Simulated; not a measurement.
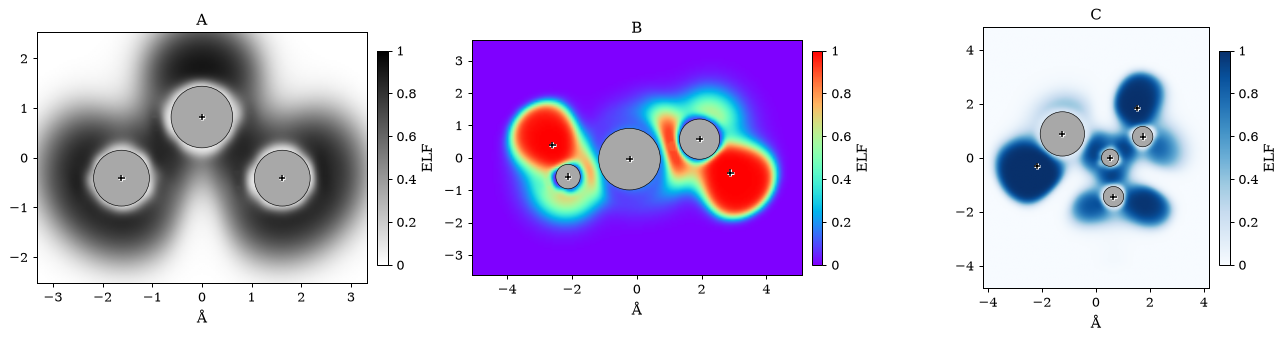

The electron localisation function of 3 systems, each on a plane through atoms (crosses mark nuclei in the plane; grey discs cover the cores).

Theory: UKS PBE0-D4/def2-TZVP.

System 1: CH₆CuP (Cu(PH3)Me) (charge +1, doublet), the plane of atoms Cu1, C6 and H8. Geometry: r2SCAN-D4/def2-TZVP.

```xyz
9

Cu    0.0014    0.0036   -0.2679
P    -0.0024   -0.0125    1.9802
H     1.2498   -0.1026    2.6133
H    -0.7043   -1.0602    2.6022
H    -0.5565    1.1109    2.6190
C     0.0029    0.0144   -2.2398
H    -1.0699    0.0154   -2.4364
H     0.5396   -0.9137   -2.4403
H     0.5394    0.9447   -2.4304
```

System 2: C₄H₁₃GeN (charge +1, doublet), the plane of atoms Ge1, N8 and C10. Geometry: B3LYP-D4/def2-SVP.

```yaml
atoms:
  - { symbol: Ge, position_ang: [0.6965, 1.3426, 0.6190] }
  - { symbol: H, position_ang: [0.6463, 1.1413, 2.1392] }
  - { symbol: H, position_ang: [2.0759, 1.1280, -0.0098] }
  - { symbol: C, position_ang: [-0.3510, 2.8337, -0.0652] }
  - { symbol: H, position_ang: [-1.3778, 2.8019, 0.3263] }
  - { symbol: H, position_ang: [-0.3658, 2.8228, -1.1645] }
  - { symbol: H, position_ang: [0.1249, 3.7667, 0.2747] }
  - { symbol: N, position_ang: [-0.2767, -0.2590, -0.0031] }
  - { symbol: C, position_ang: [-1.6032, -0.5428, 0.4791] }
  - { symbol: C, position_ang: [0.3193, -1.1939, -0.9358] }
  - { symbol: C, position_ang: [1.2191, -2.2084, -0.1941] }
  - { symbol: H, position_ang: [-2.3304, -0.3714, -0.3407] }
  - { symbol: H, position_ang: [-1.6890, -1.6080, 0.7599] }
  - { symbol: H, position_ang: [-1.8696, 0.0939, 1.3333] }
  - { symbol: H, position_ang: [-0.4794, -1.7219, -1.4808] }
  - { symbol: H, position_ang: [0.9286, -0.6253, -1.6574] }
  - { symbol: H, position_ang: [1.6454, -2.8951, -0.9402] }
  - { symbol: H, position_ang: [2.0473, -1.7072, 0.3283] }
  - { symbol: H, position_ang: [0.6398, -2.7978, 0.5316] }
```

System 3: PS₂ (quartet), the molecular plane. Geometry: PBE-D4/def2-TZVP.

```yaml
atoms:
  - { symbol: P, position_ang: [0.7045, -0.4075, 0.1035] }
  - { symbol: S, position_ang: [-0.2838, -0.0822, -1.6432] }
  - { symbol: S, position_ang: [-0.4207, 0.4896, 1.5397] }
```

Match each panel to its system.

Answer. Panel A is system 3, PS₂: the plane holds P and S. P–S (2.03 Å): the ELF peaks at about 0.85 between the atoms (a covalent bond). Panel B is system 1, CH₆CuP: the plane holds Cu, P, H and C. C–Cu (1.97 Å): the ELF peaks at about 0.75 in the valence shell of C, 0.7 Å from its nucleus, and is about 0.35 at the midpoint. Panel C is system 2, C₄H₁₃GeN: the plane holds Ge, H, N and C. C–N (1.44 Å): the ELF peaks at about 0.95 between the atoms, as expected for a shared electron pair.

Cost: 3 timed runs behind this (PBE0-D4/def2-TZVP single point; inputs of 3 to 19 atoms) took 5.5 to 14 s of wall time each, on 2 to 4 threads of Arm Neoverse V1 or Arm Neoverse V2. Launch command of the longest: `dft run in.yaml --threads 4 --pin off --events-out ev --progress --plain --max-ram 8704MiB`. The hosts were shared, and the program was a development build.
